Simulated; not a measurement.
**Li2MnCuC6N6: band-structure calculation (part 1 of 2)**

System: Li2MnCuC6N6 (Fm-3m, 16 atoms in the cell).
Method: DFT PBE, scalar-relativistic, plane waves, PAW, spin-polarised.

The structure was made by a generator, so it may or may not be a known phase. Figures and captions count atoms from 1; the log counts them from 0 in places.

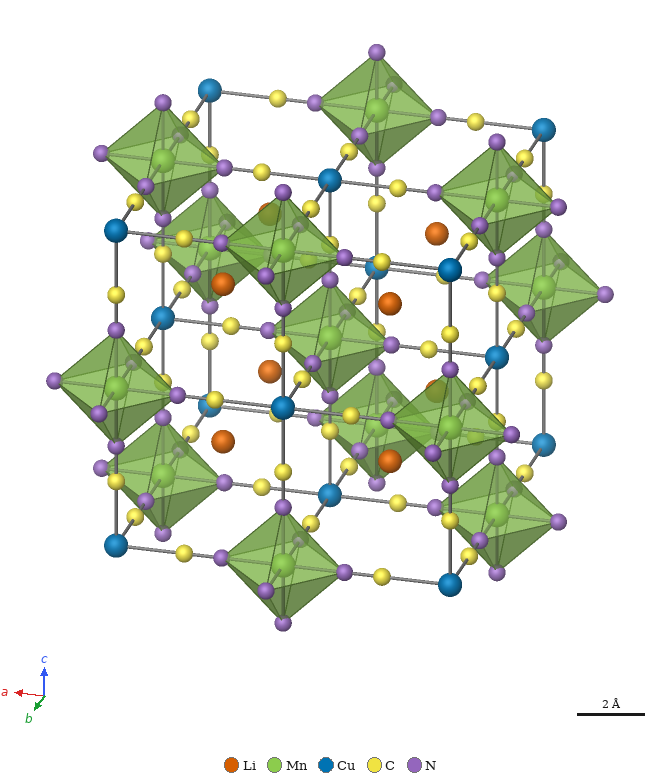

The structure (polyhedral view of the cell 4 times as large as that of the calculation, set on its symmetry axes, seen at an oblique angle; polyhedra are completed across the faces of the cell). An atom can appear more than once, as a periodic image.

**Input file**
```yaml
crystal:
  lattice:
    - [0.0, 5.2313427277, 5.2313427277]
    - [5.2313427277, 0.0, 5.2313427277]
    - [5.2313427277, 5.2313427277, 0.0]
  atoms:
    - { symbol: Li, position: [0.25, 0.25, 0.25] }
    - { symbol: Li, position: [0.75, 0.75, 0.75] }
    - { symbol: Mn, position: [0.5, 0.5, 0.5], spin: 1.05 }
    - { symbol: Cu, position: [0.0, 0.0, 0.0], spin: 0.55 }
    - { symbol: C, position: [0.7961456232, 0.2038543768, 0.2038543768] }
    - { symbol: C, position: [0.2038543768, 0.7961456232, 0.2038543768] }
    - { symbol: C, position: [0.2038543768, 0.2038543768, 0.7961456232] }
    - { symbol: C, position: [0.2038543768, 0.7961456232, 0.7961456232] }
    - { symbol: C, position: [0.7961456232, 0.2038543768, 0.7961456232] }
    - { symbol: C, position: [0.7961456232, 0.7961456232, 0.2038543768] }
    - { symbol: "N", position: [0.6836691711, 0.3163308289, 0.3163308289] }
    - { symbol: "N", position: [0.3163308289, 0.6836691711, 0.3163308289] }
    - { symbol: "N", position: [0.3163308289, 0.3163308289, 0.6836691711] }
    - { symbol: "N", position: [0.3163308289, 0.6836691711, 0.6836691711] }
    - { symbol: "N", position: [0.6836691711, 0.3163308289, 0.6836691711] }
    - { symbol: "N", position: [0.6836691711, 0.6836691711, 0.3163308289] }
basis:
  ecutwfc: 420
kpoints:
  mp_grid: { grid: [6, 6, 6] }
  band_path:
    path:
      - [[0.0, 0.0, 0.0], [0.5, 0.0, 0.5], [0.625, 0.25, 0.625]]
      - [[0.375, 0.375, 0.75], [0.0, 0.0, 0.0], [0.5, 0.5, 0.5], [0.5, 0.25, 0.75], [0.5, 0.0, 0.5]]
    npoints: 10
hamiltonian:
  xc: pbe
scf:
  occupations: { method: gaussian, width: 0.1 }
  n_extra_bands: 40
output:
  forces: true
  stress: true
  eigenvalues: true
  populations: true
  dos: { projected: true, de: 0.02, nscf_kmesh: { grid: [8, 8, 8] } }
  bader: false
  write_density: true
  write_potential: true
  elf: true
  volumetric_format: npy
magnetization:
  spin_polarized: true
checkpoint:
  read: start.run
  write: ck
  compress: false
  write_wavefunctions: false
  write_every: 100000
```

Hardware: 1 thread of Intel Xeon (Granite Rapids), 16 GiB of memory available, shared host.

Launch command:
```bash
dft run input.yaml --threads 1 --pin off --max-ram 2560MiB --backend cpu --events-out ev --progress --plain --runs-dir out
```

**Log**
```
Warning: checkpoint.read: spin seed differs: saved 09a4f5ec4b97…, current d43ce5bab748…; the loaded state replaces the seed-built initial guess (but the starting_ns of a DFT+U solve that opens without the state's occupation matrices), so the run may converge into the producing seed's basin, or, where the symmetry group that follows from this deck's starting moments and starting_ns does not hold the saved magnetisation, lose that magnetisation at its first build. Where atoms have moved since the state was saved, this difference can also decide whether moments are moved with them. A self-consistent run of this deck without the state starts from its starting moments and, under a DFT+U term, its starting_ns
scf.n_extra_bands = 40 over 47 filled bands (N_el = 94.0): the run solves 87 bands
Engine: dft, x86_64-unknown-linux-gnu
Pseudopotentials: kind: paw
Pseudopotential: Li, paw, valence charge 3, recommended cutoff 420 eV (normal), Li.paw
Pseudopotential: Mn, paw, valence charge 15, recommended cutoff 420 eV (normal), Mn.paw
Pseudopotential: Cu, paw, valence charge 19, recommended cutoff 420 eV (normal), Cu.paw
Pseudopotential: C, paw, valence charge 4, recommended cutoff 420 eV (normal), C.paw
Pseudopotential: N, paw, valence charge 5, recommended cutoff 420 eV (normal), N.paw
Functional definition: PBE
  parameter kappa = 0.804
  parameter beta = 0.06672455060314922
  exchange = pbe_x(kappa = kappa, mu = beta*pi^2/3)
  correlation = pbe_c(beta = beta)
Crystal: 16 atoms, lattice volume = 286.332 Å³
Basis set: ecut = 420 eV, 5601 PW (Γ), exchange–correlation on 100×100×100 points (8 copies of the dense FFT grid, shifted against one another)
Bands: 87, of which v1, the nominal top of the filled ones, is band 47 counted from 1 (46 counted from 0)
Symmetry: 48 space group operations
Space group: Fm-3m (ITA 225), of the structure as read, at distance tolerance 6.6e-5 Å
Magnetic group: BNS 225.116 (UNI 1618), of the structure as read, at distance tolerance 6.6e-5 Å
k-points: 16 of 216
Non-local potential: Li, projectors of the file, l = 0: 3, l = 1: 2, l = 2: 1
Non-local potential: Mn, projectors of the file, l = 0: 3, l = 1: 2, l = 2: 3, l = 3: 1
Non-local potential: Cu, projectors of the file, l = 0: 3, l = 1: 2, l = 2: 3, l = 3: 1
Non-local potential: C, projectors of the file, l = 0: 2, l = 1: 2, l = 2: 1
Non-local potential: N, projectors of the file, l = 0: 2, l = 1: 2, l = 2: 1
PAW form: soft (Blöchl's): semilocal exchange-correlation on the pseudo side does not see the compensation charge
PAW one-centre angular grid: Li, 110 points (default); XC on 64 Gauss nodes
PAW one-centre angular grid: Mn, 590 points (default); XC on 64 Gauss nodes
PAW one-centre angular grid: Cu, 590 points (default); XC on 64 Gauss nodes
PAW one-centre angular grid: C, 110 points (default); XC on 64 Gauss nodes
PAW one-centre angular grid: N, 110 points (default); XC on 64 Gauss nodes
Initial density: read from a saved state, or passed on in memory by an earlier SCF of this step, an earlier step, the calling program or the single point that the run made first
Stability of the state it starts from, as read at its close in the collinear treatment: not read negative (Ritz values of 1 − χ₀K, real part plus size of imaginary part, from 0.42 to 0.91, by its mixing steps under the symmetry group of the SCF that read it); its run was given moments
Starting moments: Σ|m| = 1.6 μB on 2 of 16 sites; this step starts from the density that it was given
Initial wavefunctions: pseudopotential atomic-orbital guess
Functional: x = pbe(κ = 0.804, μ = 0.2195149727645171), c = pbe(β = 0.06672455060314922)
iter 1 solved again at ethr=7.05e-8 eV; its pass at ethr=3.10e-3 eV (dr2=6.62e-5 eV) is discarded
SCF iter   1: F=—  HF=-14736.231876 eV  |F-HF|=—  |Δ(HF+E_count)|=         —  Δρ=3.98e-7 (↑3.47e-7 ↓3.98e-7)  dr2=6.60e-10  dr2_m=6.98e-12  M=2.000 μB ∫|m|=2.347 μB  β_m=0.30  ethr=7.05e-8  ⟨swp⟩=7.0  Hψ=21465  notcnv=0  defer=7
eigensolver tolerance schedule: the retry pair's looser diagonalisation over-reported the residual by 100407.03 of it (diagonalisation noise at an unbounded share of the residual, at the tolerance the schedule requests for it); recorded, not acted on — ethr = c·dr2/N_el stays at c = 1.0e-1
preconditioner: auto → none  [metal: Δε(μ)=0.004 eV  Ē_g=13.507 eV  σ=0.100 eV  W_gap=0.02  n_scr=58 (ndim 8)  ℏωp=18.9 eV  f_vac=0.323  D(μ)=18.05/eV (n_scr^D=168)]
iter 2 met the thresholds in force, and the SCF goes on: an eigenvalue changes by 0.70 meV, over its tolerance of 0.50 meV (output.eigenvalues, Limitations)
SCF iter   2: F=-14736.231874 eV  HF=-14736.231874 eV  |F-HF|=1.56e-8  |Δ(HF+E_count)|=   2.23e-6  Δρ=1.96e-6 (↑1.90e-7 ↓1.96e-6)  dr2=1.67e-8  dr2_m=2.38e-9  M=2.000 μB ∫|m|=2.347 μB  β_m=0.30  ethr=1.00e-12  ⟨swp⟩=18.7  Hψ=20285  notcnv=0
SCF iter   3: F=-14736.231873 eV  HF=-14736.231874 eV  |F-HF|=2.86e-7  |Δ(HF+E_count)|=   3.32e-9  Δρ=8.68e-6 (↑5.01e-7 ↓8.68e-6)  dr2=3.04e-7  dr2_m=4.46e-8  M=2.000 μB ∫|m|=2.347 μB  β_m=0.16  ethr=1.00e-12  ⟨swp⟩=2.1  Hψ=3349  notcnv=0  recentre
SCF iter   4: F=-14736.231874 eV  HF=-14736.231874 eV  |F-HF|=9.28e-11  |Δ(HF+E_count)|=   3.59e-9  Δρ=1.25e-7 (↑9.43e-8 ↓1.25e-7)  dr2=1.09e-10  dr2_m=4.28e-12  M=2.000 μB ∫|m|=2.347 μB  ethr=1.00e-12  ⟨swp⟩=5.0  Hψ=10442  notcnv=0
SCF 1 converged in 4 iterations: F = -14736.231874 eV  dr2 = 1.09e-10
  greatest PAW one-centre occupation: 1.000 electrons in one spin orbital (limit 2), on the Cu atom at site 3 (counted from 0), in its partial waves of l = 0
Symmetry: 12 space group operations
k-points: 32 of 216
Initial wavefunctions: those read from a saved state, or passed on in memory by an earlier step or the calling program
iter 1 solved again at ethr=1.00e-12 eV; its pass at ethr=1.06e-6 eV (dr2=1.09e-10 eV) is discarded
SCF iter   1: F=—  HF=-14736.231874 eV  |F-HF|=—  |Δ(HF+E_count)|=         —  Δρ=1.25e-7 (↑9.43e-8 ↓1.25e-7)  dr2=1.09e-10  dr2_m=4.28e-12  M=2.000 μB ∫|m|=2.347 μB  ethr=1.00e-12  ⟨swp⟩=1.0  Hψ=21548  notcnv=0
SCF iter   2: F=—  HF=-14736.231874 eV  |F-HF|=—  |Δ(HF+E_count)|=   2.79e-9  Δρ=7.46e-6 (↑3.79e-7 ↓7.46e-6)  dr2=2.32e-7  dr2_m=3.37e-8  M=2.000 μB ∫|m|=2.347 μB  β_m=0.30  ethr=1.00e-12  ⟨swp⟩=1.0  Hψ=17126  notcnv=0
SCF iter   3: F=—  HF=-14736.231875 eV  |F-HF|=—  |Δ(HF+E_count)|=   1.43e-6  Δρ=1.73e-4 (↑9.13e-6 ↓1.73e-4)  dr2=1.22e-4  dr2_m=1.79e-5  M=2.000 μB ∫|m|=2.347 μB  β_m=0.16  ethr=1.00e-12  ⟨swp⟩=1.0  Hψ=15735  notcnv=0  recentre
SCF iter   4: F=-14736.231874 eV  HF=-14736.231874 eV  |F-HF|=4.37e-11  |Δ(HF+E_count)|=   1.44e-6  Δρ=8.24e-8 (↑4.53e-8 ↓8.24e-8)  dr2=4.00e-11  dr2_m=1.88e-12  M=2.000 μB ∫|m|=2.347 μB  ethr=1.00e-12  ⟨swp⟩=1.0  Hψ=15583  notcnv=0
SCF 2 converged in 4 iterations: F = -14736.231874 eV  dr2 = 4.00e-11
NSCF: frozen V_eff on 62 k-points
NSCF: frozen V_eff on 29 k-points
SCF converged after 4 iterations
an eigenvalue changed by more than its tolerance at an iteration that met the thresholds in force, so the SCF went on 1 time: the last check found none over its tolerance
Magnetization: 2.0000 μB (48.0000 up, 46.0000 down)
Absolute magnetization: 2.3455 μB (∫|ρ↑−ρ↓|, with the PAW one-centre terms)
Spin contamination: 0.0302 ħ² per cell (⟨S²⟩ above its minimum at these occupations)
Per-site moments (μB) at R_I (Å): [(-0.002695090058541794, 1.5388282563133773), (-0.0026950900585416635, 1.5388282563133775), (0.9535693445484672, 0.7926900155927544), (0.5040011379254629, 0.8798064920555584), (0.025431113789353196, 0.48543236752793706), (0.025431113789353203, 0.48543236752793706), (0.0254311137893532, 0.48543236752793706), (0.025431113789353275, 0.4854323675279373), (0.025431113789353213, 0.4854323675279373), (0.02543111378935323, 0.4854323675279373), (-0.006854308951919027, 0.48543236752793706), (-0.006854308951919048, 0.48543236752793706), (-0.006854308951919037, 0.48543236752793706), (-0.006854308951919054, 0.4854323675279373), (-0.006854308951919019, 0.4854323675279373), (-0.006854308951919048, 0.4854323675279373)]
Free energy (F): -14736.231874 eV
Harris-Foulkes:  -14736.231874 eV  (|F-HF|=9.28e-11)
Internal energy: -14736.141612 eV  (E = F + TS)
E sigma→0 (E₀):  -14736.186743 eV
Entropy (-TS):   -0.090262 eV (-5.641 meV/atom)
Fermi energy:    2.841785 eV
--- Per-component energies (eV) ---
  E_band       = -1541.249920
  E_kinetic    = 1923.718991
  E_local      = -15416.658786  (includes V_loc(G=0)·N_el)
  E_nonlocal   = 1008.477666
  E_hartree    = 6465.641768
  E_xc         = -854.528258
  E_vxc        = -1077.275530  (∫ρ·V_xc dr)
  E_paw        = -4353.136014  (= ΣΔE_a)
  E_vpaw       = -910.796274  (= ΣTr[D̂ρ^β])
  E_aug_tail   = 0.000920  (compensation charges beyond the density's cutoff)
  E_ewald      = -3509.657898
  E_smearing   = -0.090262  (= −TS)
  E_closure    = 0.000000  (closes the sum)
  Σ components = -14736.231874   (vs F -14736.231874, Δ=0.00e0)
--- Forces (eV/Å), atoms counted from 1 ---
  atom   1  Li     0.00000000    -0.00000000    -0.00000000
  atom   2  Li    -0.00000000    -0.00000000     0.00000000
  atom   3  Mn     0.00000000     0.00000000     0.00000000
  atom   4  Cu    -0.00000000     0.00000000    -0.00000000
  atom   5  C     -0.00341531    -0.00000000     0.00000000
  atom   6  C     -0.00000000    -0.00341531    -0.00000000
  atom   7  C     -0.00000000     0.00000000    -0.00341531
  atom   8  C      0.00341531     0.00000000    -0.00000000
  atom   9  C     -0.00000000     0.00341531     0.00000000
  atom  10  C      0.00000000     0.00000000     0.00341531
  atom  11  N      0.00260542    -0.00000000     0.00000000
  atom  12  N      0.00000000     0.00260542    -0.00000000
  atom  13  N     -0.00000000    -0.00000000     0.00260542
  atom  14  N     -0.00260542     0.00000000    -0.00000000
  atom  15  N     -0.00000000    -0.00260542     0.00000000
  atom  16  N      0.00000000    -0.00000000    -0.00260542
  max |Σ_I F_I| component: 1.66e-17 eV/Å
--- Stress (GPa, compression-positive) ---
        0.022693       0.000000      -0.000000
        0.000000       0.022693      -0.000000
        0.000000       0.000000       0.022693
  P = ⅓ Tr σ = 0.0227 GPa (0.227 kbar)
--- Band table (eV; the first three rows and the last of 32) ---
```

Run time: the PBE single point behind this (16 atoms in its input) took 2.9 min of wall time on one thread of Intel Xeon 6975P-C (Granite Rapids). The machine was shared, and the program was a development build.
